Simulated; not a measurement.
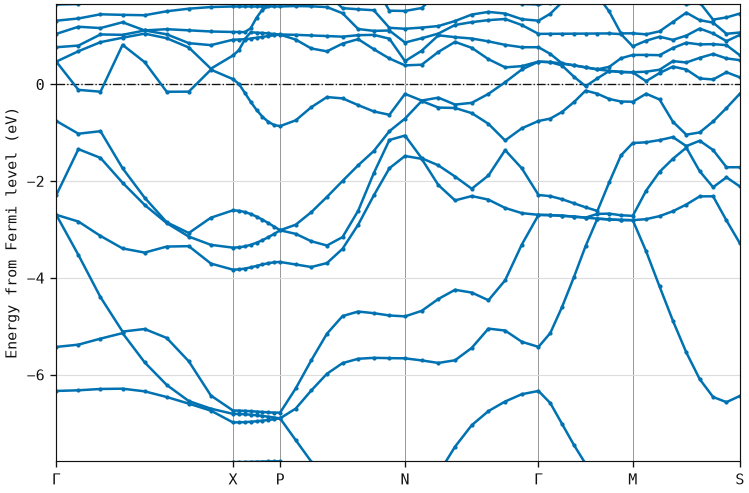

Band structure. Energies are counted from the Fermi level. The path runs straight from each named point to the next.

Calculation on ScGa4, space group I4/mmm (No. 139), 5 atoms in the cell, a structure borrowed from another compound.

Method: DFT with PBE, PAW plane waves, no spin polarisation, 9×9×6 k mesh, Fermi-Dirac smearing of 0.063 eV.

**Does this material conduct, going by its bands?**

A metal: 1 band crosses the Fermi level along this path.

**Which levels at Γ lie nearest to the Fermi level?**

At Γ the nearest levels lie 0.76 eV below and 0.47 eV above the Fermi level.

The structure was built from a prototype or by substitution, so it need not be a known phase. The atoms aren't at rest in this cell (largest force 1.6 eV/Å), so the relaxed material can differ.

Time and hardware: the run behind this (5 atoms in its input) took 2 min of wall time on one thread (processor not recorded). The program was a development build.
